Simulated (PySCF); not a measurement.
**C₂H₆GeSi: NMR shifts, electronic excitations and K edges in gas and solvents**

Aim: compute the NMR shifts, electronic excitations and K edges of C₂H₆GeSi (`[SiH3]C#[C][GeH3]`), and see what a dielectric continuum does where one was used.

Computed with PySCF 2.14.0, with density-fitted response routines of our own, on a single molecule, in the gas phase or a continuum. Atoms count from 0, in the outputs and in this text.

## Step 1: The starting structure

10 atoms, charge 0, multiplicity 1; geometry from: GFN2-xTB.

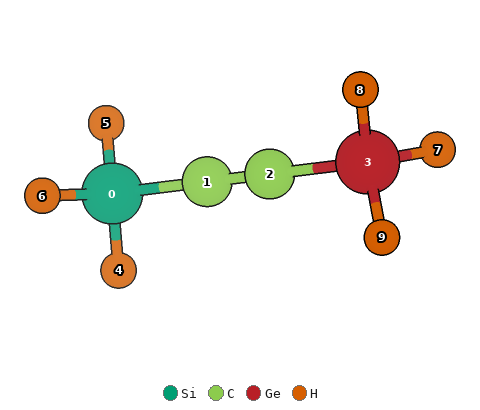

The starting geometry (silicon teal, carbon green, germanium red, hydrogen orange), atoms numbered.

## Step 2: Geometry optimisation at PBE0-D3(BJ)/def2-SVP

Job settings and geometry (Å):

```
{"job": {"xc": "PBE0", "basis": "def2-SVP", "d3": "d3bj", "grid": 1, "kind": "geom"}, "charge": 0, "multiplicity": 1}
Si     2.474682    -0.184496     0.151922
C      0.633528    -0.040773     0.022299
C     -0.572512     0.048523    -0.050848
Ge    -2.456180     0.184464    -0.156115
H      2.795390    -1.582285     0.450655
H      2.920420     0.698160     1.232764
H      3.058691     0.222806    -1.128143
H     -3.040789    -0.069672     1.192776
H     -2.831397     1.554218    -0.613393
H     -2.972949    -0.826291    -1.124445
```

The run is started by

```sh
$ OMP_NUM_THREADS=1 python probes_run.py task.json out
```

One launch serves the whole session: the jobs run in the order shown.

What it wrote:

```text
step   0  E = -2445.34949578  max force = 0.029436
step   1  E = -2445.35269718  max force = 0.004012
step   2  E = -2445.35287263  max force = 0.000410
step   3  E = -2445.35287394  max force = 0.000096
optimisation converged
```

Wall time 35 s (1 thread, shared host).

The steps of the relaxation:

| step | energy from step 0 (eV) | largest force component (eV/Å) |
| --- | --- | --- |
| 0 | 0.0000 | 1.5137 |
| 1 | -0.0871 | 0.2063 |
| 2 | -0.0919 | 0.0211 |
| 3 | -0.0919 | 0.0049 |

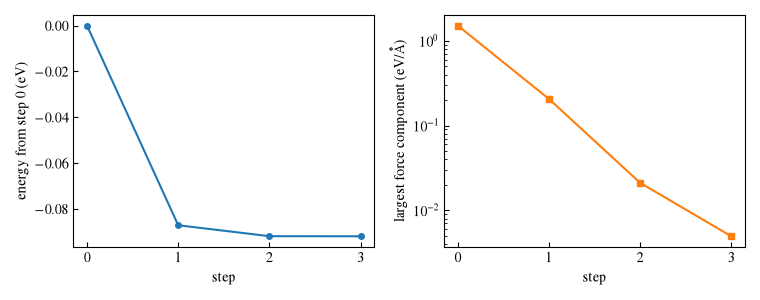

Energy and force, step by step.

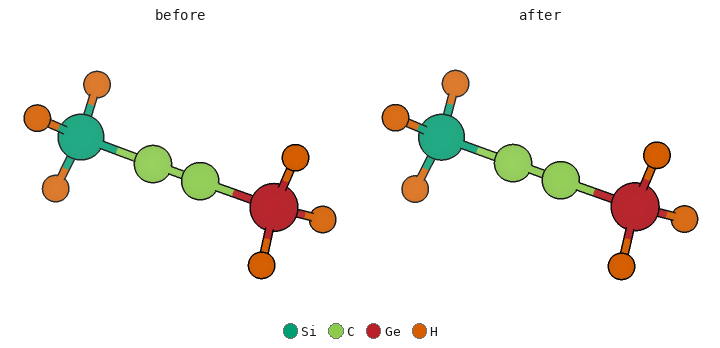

The geometry before (left) and after (right).

Close pairs (by a distance rule), those that changed most:

| bond | before (Å) | after (Å) | change (Å) |
| --- | --- | --- | --- |
| Ge3–H7 | 1.492 | 1.535 | +0.043 |
| Ge3–H8 | 1.492 | 1.535 | +0.043 |
| Ge3–H9 | 1.492 | 1.535 | +0.043 |
| Si0–H6 | 1.465 | 1.492 | +0.027 |
| Si0–H4 | 1.465 | 1.492 | +0.027 |
| Si0–H5 | 1.465 | 1.492 | +0.027 |
| Si0–C1 | 1.851 | 1.834 | -0.017 |
| C1–C2 | 1.212 | 1.224 | +0.012 |

The end geometry stands in the next job.

| at the end point | value |
| --- | --- |
| point group (found at 0.08 Å tolerance) | C3 |
| rotational constants (GHz, main isotopes) | 40.856, 0.844, 0.844 |
| dipole moment (D) | 0.50 |

## Step 3: NMR shieldings: PBE0/pcSseg-1 in acetonitrile

Job settings and geometry (Å):

```
{"job": {"kind": "nmr", "xc": "PBE0", "basis": "pcSseg-1", "solvent": "acetonitrile", "pop": true}, "charge": 0, "multiplicity": 1}
Si     2.596888    -0.028365     0.033467
C      0.771285     0.105700    -0.078755
C     -0.447146     0.194036    -0.151191
Ge    -2.342195     0.328685    -0.259912
H      2.975625    -1.439210     0.336404
H      3.096597     0.862562     1.120758
H      3.209070     0.381695    -1.263716
H     -2.934559     0.063538     1.131340
H     -2.709465     1.742354    -0.732490
H     -2.852252    -0.715805    -1.262648
```

Method: GIAO PBE0/pcSseg-1 NMR shielding, non-relativistic, IEF-PCM acetonitrile.

What it wrote:

```text
coarse grid: 39024 points
cycle   1  E = -2445.4562285066  dE = -5.808e-01  |g| = 8.995e-01  |ddm| = 3.209e+00
cycle   2  E = -2445.4355976032  dE =  2.063e-02  |g| = 9.056e-01  |ddm| = 1.066e+00
cycle   3  E = -2445.5194043363  dE = -8.381e-02  |g| = 9.230e-02  |ddm| = 6.369e-01
cycle   4  E = -2445.5194605748  dE = -5.624e-05  |g| = 7.819e-02  |ddm| = 1.052e-01
cycle   5  E = -2445.5210166961  dE = -1.556e-03  |g| = 4.951e-03  |ddm| = 5.199e-02
cycle   6  E = -2445.5210225529  dE = -5.857e-06  |g| = 1.196e-03  |ddm| = 6.197e-03
final grid: 79616 points
cycle   7  E = -2445.5210161827  dE = -3.914e-08  |g| = 1.124e-03  |ddm| = 2.608e-03
cycle   8  E = -2445.5210161053  dE =  7.745e-08  |g| = 1.223e-03  |ddm| = 2.386e-03
cycle   9  E = -2445.5210165100  dE = -4.047e-07  |g| = 3.100e-04  |ddm| = 1.248e-03
cycle  10  E = -2445.5210165322  dE = -2.221e-08  |g| = 5.027e-05  |ddm| = 2.186e-04
cycle  11  E = -2445.5210165328  dE = -6.366e-10  |g| = 4.530e-06  |ddm| = 4.460e-05
converged SCF energy = -2445.5210165328

GIAO shielding tensors (ppm)
atom      isotropic    diamagn.    paramagn.     s11        s22        s33       span
  0 Si     448.884     881.183    -432.300    442.560    442.590    461.501     18.942
  1 C       72.258     261.253    -188.995    -25.539    -25.522    267.836    293.375
  2 C       66.724     274.038    -207.314    -32.376    -32.367    264.915    297.291
  3 Ge    1611.491    2754.790   -1143.298   1590.561   1590.819   1653.095     62.533
  4 H       27.066      28.436      -1.370     23.666     25.552     31.980      8.313
  5 H       27.066      28.282      -1.216     23.666     25.551     31.981      8.314
  6 H       27.068      28.155      -1.087     23.668     25.547     31.988      8.320
  7 H       26.926      27.129      -0.203     20.472     22.436     37.869     17.397
  8 H       26.930      26.925       0.005     20.477     22.434     37.880     17.403
  9 H       26.930      27.061      -0.130     20.475     22.439     37.877     17.402
```

Wall time 27 s (1 thread, shared host).

Shifts follow as δ = σ(reference) − σ, with reference shieldings (ppm) from runs at the same level and on the same kind of geometry: 1H TMS 31.24, 13C TMS 185.5, 29Si TMS 351.8, 73Ge GeMe4 1329. The references are single molecules in the same continuum. Atoms listed in one row are averaged.

| atoms | environment | σ (ppm) | δ (ppm) |
| --- | --- | --- | --- |
| C2 | alkyne carbon | 66.7 | 118.7 |
| C1 | alkyne carbon | 72.3 | 113.2 |
| H7, H8, H9 | hydrogen on a germanium bonded to C | 26.93 | 4.31 |
| H4, H5, H6 | hydrogen on a silicon bonded to C | 27.07 | 4.17 |
| Si0 | silicon bonded to C, 3 H | 448.9 | -97.1 |
| Ge3 | germanium bonded to C, 3 H | 1611 | -282 |

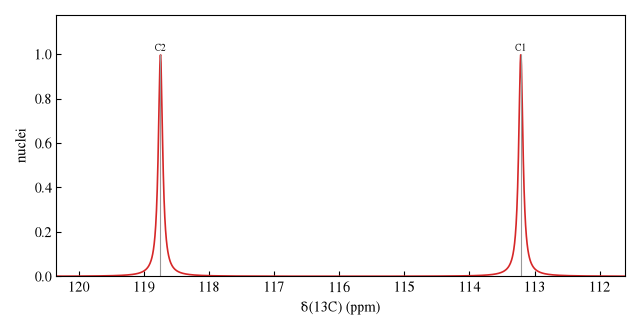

13C lines at the computed shifts, without couplings. Lines are broadened to a width of 0.08 ppm (Lorentzian).

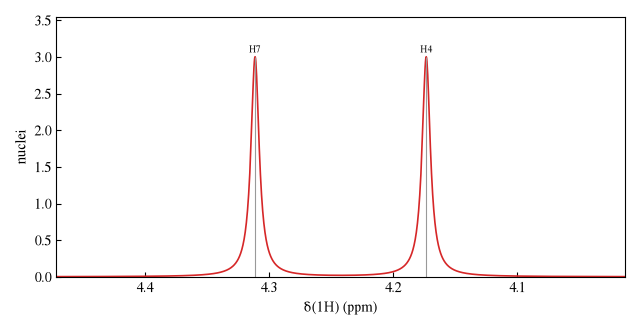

1H lines at the computed shifts, without couplings. Lines are broadened to a width of 0.01 ppm (Lorentzian).

The run also stored atomic charges by several schemes (e):

| atoms | Mulliken | IAO | Hirshfeld | ESP fit |
| --- | --- | --- | --- | --- |
| Si0 | 0.52 | 0.62 | 0.33 | 0.42 |
| C1 | -0.43 | -0.34 | -0.17 | -0.22 |
| C2 | -0.24 | -0.28 | -0.15 | -0.19 |
| Ge3 | 0.34 | 0.51 | 0.34 | 0.30 |

Hirshfeld charges:

| atom | value (e) |
| --- | --- |
| Si0 | 0.33 |
| C1 | -0.17 |
| C2 | -0.15 |
| Ge3 | 0.34 |
| H4 | -0.06 |
| H5 | -0.06 |
| H6 | -0.06 |
| H7 | -0.05 |
| H8 | -0.05 |
| H9 | -0.05 |

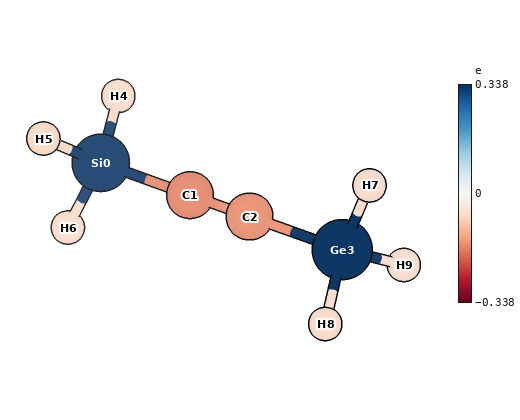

Hirshfeld charges, as colours on the atoms.

Mayer bond orders: Si0–C1 0.97, C1–C2 2.65, C2–Ge3 0.79.

## Step 4: Shielding tensors: PBE0/pcSseg-1 in dichloromethane

Settings changed since step 3:

```diff
@@ -1,2 +1,2 @@
-{"job": {"kind": "nmr", "xc": "PBE0", "basis": "pcSseg-1", "solvent": "acetonitrile", "pop": true}, "charge": 0, "multiplicity": 1}
+{"job": {"kind": "nmr", "xc": "PBE0", "basis": "pcSseg-1", "solvent": "dichloromethane", "pop": false}, "charge": 0, "multiplicity": 1}
 Si     2.596888    -0.028365     0.033467
```

With the program's defaults for keys left out, this is: GIAO PBE0/pcSseg-1 NMR shielding, non-relativistic, IEF-PCM dichloromethane.

What it wrote:

```text
coarse grid: 39024 points
cycle   1  E = -2445.4556745615  dE = -5.803e-01  |g| = 9.000e-01  |ddm| = 3.209e+00
cycle   2  E = -2445.4343533663  dE =  2.132e-02  |g| = 9.073e-01  |ddm| = 1.073e+00
cycle   3  E = -2445.5189912127  dE = -8.464e-02  |g| = 9.406e-02  |ddm| = 6.416e-01
cycle   4  E = -2445.5190271393  dE = -3.593e-05  |g| = 8.116e-02  |ddm| = 1.088e-01
cycle   5  E = -2445.5207033764  dE = -1.676e-03  |g| = 5.164e-03  |ddm| = 5.404e-02
cycle   6  E = -2445.5207099032  dE = -6.527e-06  |g| = 1.344e-03  |ddm| = 6.552e-03
final grid: 79616 points
cycle   7  E = -2445.5207034978  dE = -1.759e-08  |g| = 1.313e-03  |ddm| = 2.945e-03
cycle   8  E = -2445.5207034035  dE =  9.431e-08  |g| = 1.414e-03  |ddm| = 2.790e-03
cycle   9  E = -2445.5207039533  dE = -5.498e-07  |g| = 2.932e-04  |ddm| = 1.460e-03
cycle  10  E = -2445.5207039729  dE = -1.957e-08  |g| = 5.329e-05  |ddm| = 2.092e-04
cycle  11  E = -2445.5207039736  dE = -7.126e-10  |g| = 5.064e-06  |ddm| = 4.585e-05
converged SCF energy = -2445.5207039736

GIAO shielding tensors (ppm)
atom      isotropic    diamagn.    paramagn.     s11        s22        s33       span
  0 Si     448.867     881.188    -432.320    442.457    442.488    461.656     19.199
  1 C       72.343     261.257    -188.914    -25.361    -25.343    267.733    293.094
  2 C       66.965     274.070    -207.105    -31.965    -31.956    264.814    296.779
  3 Ge    1611.281    2754.777   -1143.496   1590.169   1590.423   1653.250     63.081
  4 H       27.071      28.450      -1.378     23.675     25.557     31.982      8.307
  5 H       27.072      28.297      -1.225     23.676     25.557     31.983      8.308
  6 H       27.074      28.169      -1.095     23.678     25.552     31.991      8.313
  7 H       26.936      27.149      -0.213     20.485     22.449     37.875     17.390
  8 H       26.941      26.945      -0.004     20.490     22.447     37.886     17.396
  9 H       26.941      27.081      -0.140     20.488     22.451     37.883     17.395
```

It took 20 s on 1 thread, shared host.

This run: δ C2 118.4, C1 113.0, Si0 -97.1, Ge3 -282, H7 4.30, H4 4.17 ppm (means over like atoms).

[end of part 1 of 2]
